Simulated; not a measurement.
## What other settings do to the phonons of LiBe6Si (built on the sites of a database entry of LiCa6Ge)

Which inputs matter for the phonons of LiBe6Si (built on the sites of a database entry of LiCa6Ge), and which break the run?

Method: DFT PBEsol, scalar-relativistic, plane waves, norm-conserving pseudopotentials.

The structure was built from a prototype and need not be the compound's stable phase.

## (1) The structure

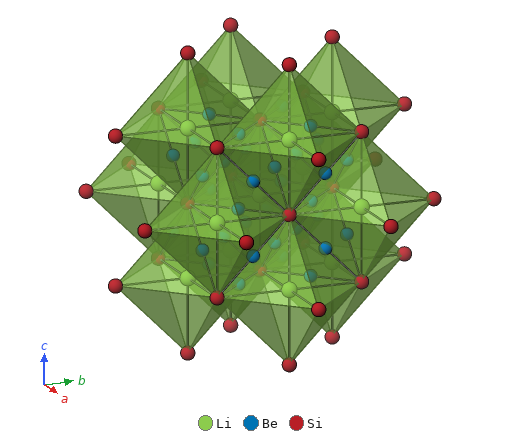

Start, viewed slightly off an axis; lithium green, beryllium blue, silicon red. This picture shows the conventional cell, with its axes. Some periodic images of atoms are drawn too.

## (2) Modes at Γ

The cell comes from relaxations at this level that are not shown. The zone centre comes first: it holds the modes that light can see, as far as symmetry allows. No field response is asked, since the mesh shows no gap.

input.yaml

```yaml
crystal:
  lattice:
    - [0.0, 3.3456654418, 3.3456654418]
    - [3.3456654418, 0.0, 3.3456654418]
    - [3.3456654418, 3.3456654418, 0.0]
  atoms:
    - { symbol: Li, position: [0.5, 0.5, 0.5] }
    - { symbol: Be, position: [0.5, 0.0, 0.0] }
    - { symbol: Be, position: [0.5, 0.5, 0.0] }
    - { symbol: Be, position: [0.0, 0.5, 0.5] }
    - { symbol: Be, position: [0.0, 0.0, 0.5] }
    - { symbol: Be, position: [0.0, 0.5, 0.0] }
    - { symbol: Be, position: [0.5, 0.0, 0.5] }
    - { symbol: Si, position: [0.0, 0.0, 0.0] }
kpoints:
  mp_grid: { grid: [12, 12, 12] }
hamiltonian:
  xc: pbesol
  pseudopotentials: { kind: nc }
scf:
  occupations: { method: methfessel_paxton, width: 0.2 }
output:
  eigenvalues: true
phonons:
  method: dfpt
```

The run is started by

```sh
dft run input.yaml --threads 8 --pin off --max-ram 14336MiB --backend cpu --events-out ev --progress --plain --runs-dir out
```

Numbers of over 12 decimals in the logs are rounded to 6 here.

What it wrote:

```text
zone centre: on kpoints.mp_grid the ground state, and the responses unless they are solved on pairs of k-points, stand on 476 of the mesh's 1728 k-points, reduced under 4 symmetry operations, with k and −k counted as one. Each operation leaves every solved displacement unchanged or reverses it
Engine: dft, aarch64-unknown-linux-gnu
Pseudopotentials: kind: nc
Pseudopotential: Li, nc, valence charge 3, recommended cutoff 1006.821291 eV (normal), Li.nc.paw (PseudoDojo's, or run here from an input of PseudoDojo's: the run reads no file of this project's for it)
Pseudopotential: Be, nc, valence charge 4, recommended cutoff 1197.300995 eV (normal), Be.nc.paw (PseudoDojo's, or run here from an input of PseudoDojo's: the run reads no file of this project's for it)
Pseudopotential: Si, nc, valence charge 4, recommended cutoff 489.804952 eV (normal), Si.nc.paw (PseudoDojo's, or run here from an input of PseudoDojo's: the run reads no file of this project's for it)
Functional definition: PBEsol
  exchange = pbesol_x
  correlation = pbesol_c
Crystal: 8 atoms, lattice volume = 74.899 Å³
Basis set: ecut = 1197.300995 eV, 7119 PW (Γ), exchange–correlation on 108×108×108 points (8 copies of the dense FFT grid, shifted against one another)
Bands: 24, of which v1, the nominal top of the filled ones, is band 16 counted from 1 (15 counted from 0)
Symmetry: 48 space group operations
k-points: 476 of 1728 (irreducible under 4 space group operations)
Non-local potential: Li, projectors of the file, l = 0: 2, l = 1: 2
Non-local potential: Be, projectors of the file, l = 0: 2, l = 1: 2
Non-local potential: Si, projectors of the file, l = 0: 2, l = 1: 2, l = 2: 2
Initial density: superposition of atomic densities (chi_scale 0.1, normalization cell, long waves kept (reshape's long-wave potential 0.00 eV rms))
Initial wavefunctions: pseudopotential atomic-orbital guess
Functional: x = pbesol(κ = 0.804, μ = 0.123457), c = pbesol(β = 0.046)
SCF iter   1: F=—  HF=-2574.670132 eV  |F-HF|=—  |Δ(HF+E_count)|=         —  Δρ=3.36e-2  dr2=9.90e-1  ethr=3.10e-3  ⟨swp⟩=6.5  Hψ=63589  notcnv=0
preconditioner: auto → Kerker (q_TF=auto, 2.355 Å⁻¹)  [metal: Δε(μ)=0.044 eV  Ē_g=8.706 eV  σ=0.200 eV  W_gap=0.19  n_scr=14 (ndim 8)  ℏωp=17.7 eV  f_vac=0.000  D(μ)=2.63/eV (n_scr^D=14)]
SCF iter   2: F=—  HF=-2574.448116 eV  |F-HF|=—  |Δ(HF+E_count)|=   2.22e-1  S|Δr|=    0.00e0  Δρ=1.82e-2  dr2=3.34e-1  ethr=3.10e-3  ⟨swp⟩=1.0  Hψ=15246  notcnv=0  defer=41
SCF iter   3: F=—  HF=-2574.334749 eV  |F-HF|=—  |Δ(HF+E_count)|=   1.13e-1  S|Δr|=    0.00e0  Δρ=2.18e-3  dr2=3.59e-3  ethr=1.08e-3  ⟨swp⟩=2.0  Hψ=17388  notcnv=0  defer=41
SCF iter   4: F=—  HF=-2574.333400 eV  |F-HF|=—  |Δ(HF+E_count)|=   1.35e-3  S|Δr|=    0.00e0  Δρ=3.93e-4  dr2=1.47e-4  ethr=1.16e-5  ⟨swp⟩=2.0  Hψ=15303  notcnv=0  defer=258
SCF iter   5: F=—  HF=-2574.333373 eV  |F-HF|=—  |Δ(HF+E_count)|=   2.63e-5  S|Δr|=    0.00e0  Δρ=7.96e-5  dr2=3.94e-6  ethr=4.73e-7  ⟨swp⟩=2.0  Hψ=14230  notcnv=0  defer=258
SCF iter   6: F=—  HF=-2574.333343 eV  |F-HF|=—  |Δ(HF+E_count)|=   3.06e-5  S|Δr|=    0.00e0  Δρ=4.91e-6  dr2=1.45e-8  ethr=1.27e-8  ⟨swp⟩=2.0  Hψ=14996  notcnv=0  defer=258
SCF iter   7: F=—  HF=-2574.333322 eV  |F-HF|=—  |Δ(HF+E_count)|=   2.06e-5  S|Δr|=    0.00e0  Δρ=8.63e-7  dr2=5.30e-10  ethr=4.67e-11  ⟨swp⟩=2.1  Hψ=15090  notcnv=0  defer=910
SCF iter   8: F=-2574.333322 eV  HF=-2574.333322 eV  |F-HF|=2.73e-12  |Δ(HF+E_count)|=  1.36e-10  S|Δr|=    0.00e0  Δρ=9.79e-8  dr2=5.82e-12  ethr=1.00e-12  ⟨swp⟩=10.9  Hψ=65927  notcnv=0
SCF 1 converged in 8 iterations: F = -2574.333322 eV  dr2 = 5.82e-12
DFPT response loops at Γ: preconditioner auto → Kerker (q_TF=auto, 2.355 Å⁻¹) (partly filled bands, converged f_vac=0.000); β = 1.00, the filter's whole step (`scf.mixing.beta` (0.50) is not read by the response loops under this deck's `scf.mixing.preconditioner`; to damp them name `kerker` or `kerker_dos`, under which they read `scf.mixing.beta`, and type it under 1.00, their step now; both keys bind the ground state too); Broyden in place of MSR1
SCF converged after 8 iterations
Stability not checked: this state was not tested for a lower state beside it, because cold or Methfessel-Paxton smearing, or corrected tetrahedra, fill the levels in a way that the test cannot read (fill_not_monotonic; see scf.lower_state_search)
Free energy (F): -2574.333322 eV
Harris-Foulkes:  -2574.333322 eV  (|F-HF|=2.73e-12)
Internal energy: -2574.333233 eV  (E = F + TS)
E sigma→0 (E₀):  -2574.333300 eV
Entropy (-TS):   -0.000089 eV (-0.011 meV/atom)
Fermi energy:    8.248891 eV
Step filling:    the computed levels leave a gap of 0.0000 eV = 0.0 smearing widths at the electron count; against every level under it full and every level over it empty, smearing changes F+E_penalty+E_count by +1.876 meV and its σ→0 estimate by +1.899 meV
--- Per-component energies (eV) ---
  E_band       = -1114.283352
  E_kinetic    = 1602.917130
  E_local      = -1145.458325  (includes V_loc(G=0)·N_el)
  E_nonlocal   = -1769.079220
  E_hartree    = 402.920479
  E_xc         = -476.713343
  E_vxc        = -608.503910  (∫ρ·V_xc dr)
  E_ewald      = -1188.919954
  E_smearing   = -0.000089  (= −TS)
  E_closure    = 0.000000  (closes the sum)
  Σ components = -2574.333322   (vs F -2574.333322, Δ=0.00e0)
--- Band table (eV; the first three rows and the last of 476) ---
  k-point 0: bands = [... 12 lower, 5.8573, 6.3975, 6.3975, 6.3975, 7.4807, 7.4807, 7.4807, 10.6544, ... 4 higher]
  k-point 1: bands = [... 12 lower, 5.8993, 6.2743, 6.2743, 6.5100, 7.5711, 7.5711, 7.9099, 10.8459, ... 4 higher]
  k-point 2: bands = [... 12 lower, 5.7435, 5.9847, 5.9847, 7.0868, 7.8174, 7.8174, 8.9134, 11.3301, ... 4 higher]
  k-point 475: bands = [... 12 lower, 3.3508, 8.7408, 8.7408, 9.4227, 9.4227, 10.3449, 10.4402, 11.9951, ... 4 higher]
--- Phonons (Γ-DFPT): 4 representative perturbations + reference, on 476 of 1728 k-points (Σ response iterations 15) ---
  k mesh reduced under 4 symmetry operations, with k and −k counted as one. Each operation leaves every solved displacement unchanged or reverses it
  ASR residual: 3.189e-5 → 0.000e0 eV/Å²; symmetrization residual: 3.741e-6 eV/Å²
  ASR residual per site (eV/Å²): 1.62e-5 3.19e-5 3.19e-5 3.19e-5 3.19e-5 3.19e-5 3.19e-5 1.54e-5
  Γ frequencies (cm⁻¹): 0.00 0.00 0.00 235.53 235.53 235.53 320.56 320.56 382.82 382.82 382.82 390.48 390.48 390.48 455.17 463.60 463.60 463.60 503.46 503.46 503.46 622.45 622.45 622.45
  non-analytic LO–TO correction: not included (Born effective charges unavailable; polar crystals: no LO–TO splitting at Γ)
```

Wall time 2.6 min (8 threads of Arm Neoverse V2, shared host); peak memory 8.6 GiB; 21 min of CPU time.

This step gave:

```
volume per atom                                         : 9.362 Å³
gap on the k-mesh                                       : 0 eV
sum-rule residual before enforcement                    : 3.19e-5 eV/Å²
point group                                             : m-3m
highest optical mode at the zone centre (no LO-TO term) : 622.5 cm⁻¹
lowest optical zone-centre mode                         : 235.5 cm⁻¹
```

Patterns of degenerate modes are one choice out of their space. Modes at Γ, with each element's share of the kinetic energy:

```
mode  frequency (cm⁻¹)  symmetry  Li %  Be %  Si %
   1               0.0  acoustic     8    61    32
   2               0.0  acoustic     8    61    32
   3               0.0  acoustic     8    61    32
   4             235.5       T1u    17    38    45
   5             235.5       T1u    17    38    45
   6             235.5       T1u    17    38    45
   7             320.6        Eu     0   100     0
   8             320.6        Eu     0   100     0
   9             382.8       T1u     6    89     5
  10             382.8       T1u     6    89     5
  11             382.8       T1u     6    89     5
  12             390.5       T2u     0   100     0
  13             390.5       T2u     0   100     0
  14             390.5       T2u     0   100     0
  15             455.2       A2u     0   100     0
  16             463.6       T2u     0   100     0
  17             463.6       T2u     0   100     0
  18             463.6       T2u     0   100     0
  19             503.5       T1u     4    78    18
  20             503.5       T1u     4    78    18
  21             503.5       T1u     4    78    18
  22             622.5       T1u    65    35     0
  23             622.5       T1u    65    35     0
  24             622.5       T1u    65    35     0
```

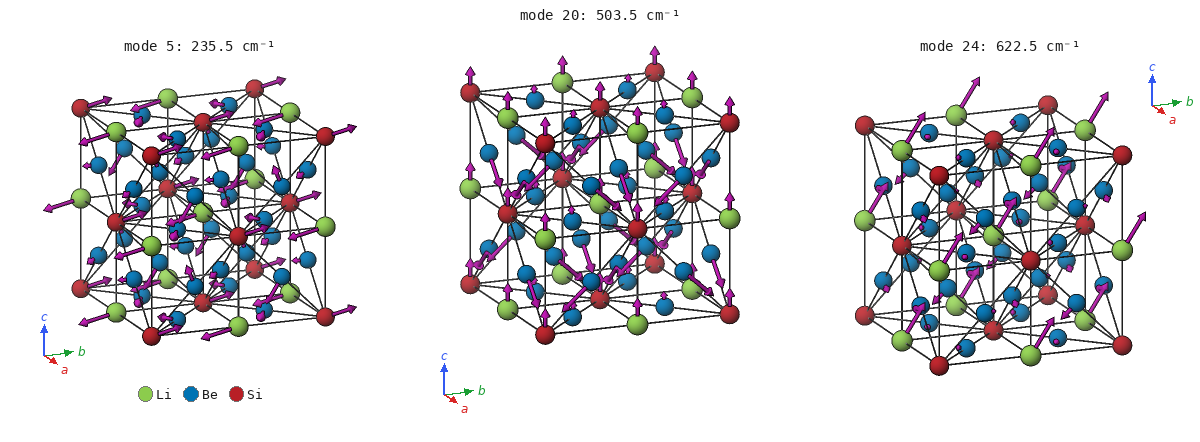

Displacement patterns of modes 5, 20 and 24 at Γ; arrows are exaggerated. Some periodic images of atoms are drawn too.

Before it was imposed, the acoustic sum rule was missed by 3.2e-5 eV/Å². Small misses are needed for a sound result but don't prove that mesh and cutoff are converged. The lowest optical mode is real, 236 cm⁻¹.

## (3) Response at finite wavevector

Stability and thermal properties need the whole zone. Linear response on a 2×2×2 q mesh gives force constants as far as a supercell of that size would.

input.yaml: that of step 2 with these lines changed.

```diff
@@ -25 +25,8 @@
   method: dfpt
+  qmesh: [2, 2, 2]
+  temperatures: { t_max: 1000, t_step: 50 }
+  qpath:
+    path:
+      - [[0.0, 0.0, 0.0], [0.5, 0.0, 0.5], [0.625, 0.25, 0.625]]
+      - [[0.375, 0.375, 0.75], [0.0, 0.0, 0.0], [0.5, 0.5, 0.5], [0.5, 0.25, 0.75], [0.5, 0.0, 0.5]]
+    npoints: 10
```

What it wrote:

```text
[...]
Crystal: 8 atoms, lattice volume = 74.899 Å³
Basis set: ecut = 1197.300995 eV, 7119 PW (Γ), exchange–correlation on 108×108×108 points (8 copies of the dense FFT grid, shifted against one another)
Bands: 24, of which v1, the nominal top of the filled ones, is band 16 counted from 1 (15 counted from 0)
Symmetry: 48 space group operations
k-points: 72 of 1728
[...]
SCF iter   1: F=—  HF=-2574.670140 eV  |F-HF|=—  |Δ(HF+E_count)|=         —  Δρ=3.36e-2  dr2=9.90e-1  ethr=3.10e-3  ⟨swp⟩=6.5  Hψ=9582  notcnv=0
[...]
SCF iter   8: F=-2574.333322 eV  HF=-2574.333322 eV  |F-HF|=1.36e-12  |Δ(HF+E_count)|=  1.34e-10  S|Δr|=    0.00e0  Δρ=9.69e-8  dr2=5.74e-12  ethr=1.00e-12  ⟨swp⟩=10.8  Hψ=10099  notcnv=0
SCF 1 converged in 8 iterations: F = -2574.333322 eV  dr2 = 5.74e-12
phonons: the bands overlap, so this run is a metal and interpolates without the dipole-dipole term. If the crystal is really an insulator or semiconductor, its LO-TO splitting is missing
NSCF: frozen V_eff on 72 k-points
[...]
DFPT response loops at q = (0, 0, 0) (fractional): preconditioner auto → Kerker (q_TF=auto, 2.355 Å⁻¹) (partly filled bands, converged f_vac=0.000); β = 1.00, the filter's whole step (`scf.mixing.beta` (0.50) is not read by the response loops under this deck's `scf.mixing.preconditioner`; to damp them name `kerker` or `kerker_dos`, under which they read `scf.mixing.beta`, and type it under 1.00, their step now; both keys bind the ground state too); Broyden in place of MSR1
[...]
phonons.qmesh, q = [0.0000, 0.0000, -0.5000]: its response loops start from zero, take more passes and end by a threshold: the memory limit or budget leaves too little room for the subspace of the ground state's own states beside the solves, or none could be made (phonons.method)
[...]
SCF converged after 8 iterations
[...]
Free energy (F): -2574.333322 eV
[...]
Internal energy: -2574.333233 eV  (E = F + TS)
E sigma→0 (E₀):  -2574.333300 eV
Entropy (-TS):   -0.000089 eV (-0.011 meV/atom)
Fermi energy:    8.248891 eV
[...]
--- Band table (eV; the first three rows and the last of 72) ---
  k-point 0: bands = [... 12 lower, 5.8573, 6.3975, 6.3975, 6.3975, 7.4807, 7.4807, 7.4807, 10.6544, ... 4 higher]
  k-point 1: bands = [... 12 lower, 5.8993, 6.2743, 6.2743, 6.5100, 7.5711, 7.5711, 7.9099, 10.8459, ... 4 higher]
  k-point 2: bands = [... 12 lower, 5.7435, 5.9847, 5.9847, 7.0868, 7.8174, 7.8174, 8.9134, 11.3301, ... 4 higher]
  k-point 71: bands = [... 12 lower, 5.4232, 5.4232, 6.0336, 9.0999, 10.2015, 10.2015, 10.3029, 12.5579, ... 4 higher]
--- Phonons (Γ-DFPT): 4 representative perturbations + reference (Σ response iterations 12) ---
  ASR residual: 2.792e-5 → 0.000e0 eV/Å²; symmetrization residual: 1.659e-6 eV/Å²
[...]
--- Phonons (arbitrary-q DFPT): 3 irreducible q on the 2×2×2 mesh ---
  q = [0.0000, 0.0000, 0.0000] (star 1, of the zone-centre solve; hermiticity 4.07e-7, symmetrization 1.20e-14): -0.00 -0.00 0.00 235.53 235.53 235.53 320.56 320.56 382.82 382.82 382.82 390.48 390.48 390.48 455.17 463.60 463.60 463.60 503.46 503.46 503.46 622.45 622.45 622.45
  q = [0.0000, 0.0000, -0.5000] (star 4, 6 solved perturbations in 3640 linear systems a pass and spin channel, the states on 868 of 1728 k-point pairs; hermiticity 2.86e-6, symmetrization 1.80e-13): 158.42 158.42 162.84 162.84 261.03 295.55 295.55 304.54 304.54 356.91 382.13 385.86 385.86 398.63 411.28 411.28 423.55 424.53 454.22 489.36 489.36 518.04 607.45 607.45
[...]
sum rule: each row above includes the acoustic sum rule's correction from the zone centre's row sums; it moved no ω² by more than (1.01 cm⁻¹)²
  mesh force constants: q→R imaginary residual 9.03e-18; ASR residual 2.792e-5 → 0.000e0 eV/Å²; symmetrization residual 5.329e-15 eV/Å²
  interpolated dispersion: 62 rows × 24 modes
  density of states and harmonic sums: on the 16×16×16 q-mesh, interpolated from the force constants of a 2×2×2 supercell (no non-analytic term)
  largest difference from the sums on the solved wave vectors: F 7.02e-2 eV, S 1.02e-4 and C_V 3.22e-5 eV/K
  zero-point energy: 0.548065 eV/cell   skipped modes (ω ≤ 0): 3   left out of the sums: 3.05e-5 of the cell's modes: C_V's classical limit lies that fraction below 3 k_B per atom; for a crystal, a wire or a layer, F and S can be off by more, and a phonons.interpolated_qmesh denser along its periods is the remedy for the sampling
```

Run time: 15 min. Hardware: 8 threads; peak memory 9.4 GiB.

This step gave:

```yaml
sum_rule_residual_before_enforcement: 2.79e-5 eV/Å²
lowest_frequency_on_the_path: 0 cm⁻¹
highest_frequency_on_the_path_or_at_a_solved_wavevector: 622.5 cm⁻¹
mean_frequency: 368.4 cm⁻¹
debye_temperature_second_moment: 723 K
logarithmic_mean_frequency: 342.3 cm⁻¹
lowest_mode_on_the_q_mesh_acoustic_modes_at_gamma_apart: 158.4 cm⁻¹
zero_point_energy_per_atom: 68.51 meV
heat_capacity_at_300_k: 19.11 J/(mol atoms K)
vibrational_entropy_at_300_k: 15.82 J/(mol atoms K)
```

Frequencies (cm⁻¹) solved at each irreducible wavevector; negative means imaginary. Frequencies by wavevector, by row:

```
q in reciprocal lattice units  star  mode 1  mode 2  mode 3  mode 4  mode 22  mode 23  mode 24
                        0 0 0     1       0       0       0   235.5    622.5    622.5    622.5
                     0 0 -0.5     4   158.4   158.4   162.8   162.8      518    607.5    607.5
                  0 -0.5 -0.5     3   173.4   176.4   176.4   253.7    514.8    586.9    586.9
```

Symmetry leaves 3 wavevectors to solve. The lowest mode among them, the acoustic zeros apart, lies at q = (0, 0, -0.5) and is real, 158 cm⁻¹.

(Part 1 of 2 ends here.)

[Logs are printed without paths, hosts, clocks, repeated set-up lines and the standing remarks that a program may print on its own settings, such as how far it seeks lower states.]

[Hosts, paths, dates, database ids (printed as entryN), source tags and the programs' standing remarks are cut or masked in the printed files.]
